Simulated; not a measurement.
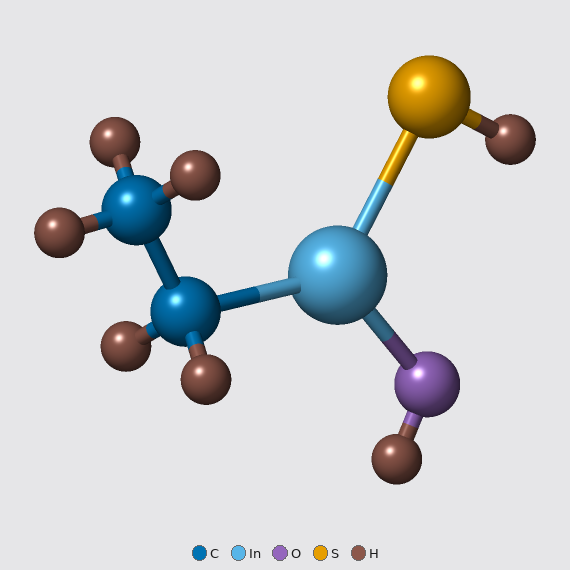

Source: calculation with the program.

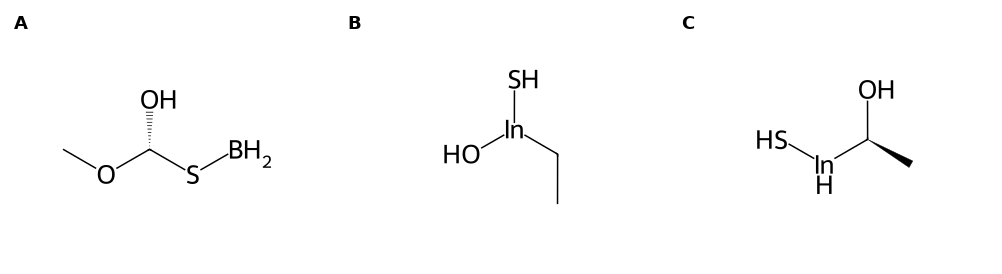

**The first picture shows one of the molecules drawn in the second. Which?**

B, `C[CH2][In]([OH])[SH]`.

Timing: 3 timed runs behind this needed 35 to 78 s of wall time each, on 2 threads of AMD EPYC 7R13, plus one NVIDIA H100 GPU for 2 of the runs. Shared hosts and GPUs; development build.
